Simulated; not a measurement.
# Bands of honeycomb AlN monolayer along high-symmetry lines

Honeycomb AlN monolayer; a = 3.121 Å in the plane. The bands below were calculated with the PBE functional (a plane-wave cutoff of 420 eV and 18 × 18 × 1 k-points). Zero is the top of the valence band.

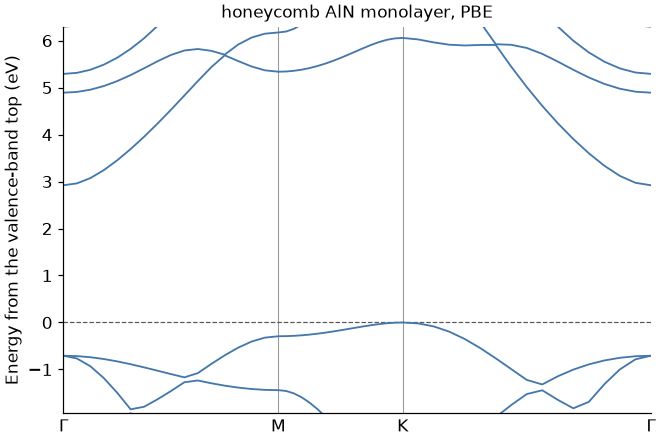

**Where on the path is the highest filled state?** At K.

**Where does the lowest empty state lie?** At Γ.

**Is the gap on this path direct, and how large is it?** Indirect, 2.92 eV; the smallest vertical gap is 3.63 eV.

Gaps from PBE tend to fall short of measured ones, often by a third or more.

Run time: 8.2 s on 2 threads of Arm Neoverse N1, shared host (SCF, bands and DOS, PBE-D3(BJ), AlN, 2 atoms, k-mesh 18×18×1, cutoff 420 eV).
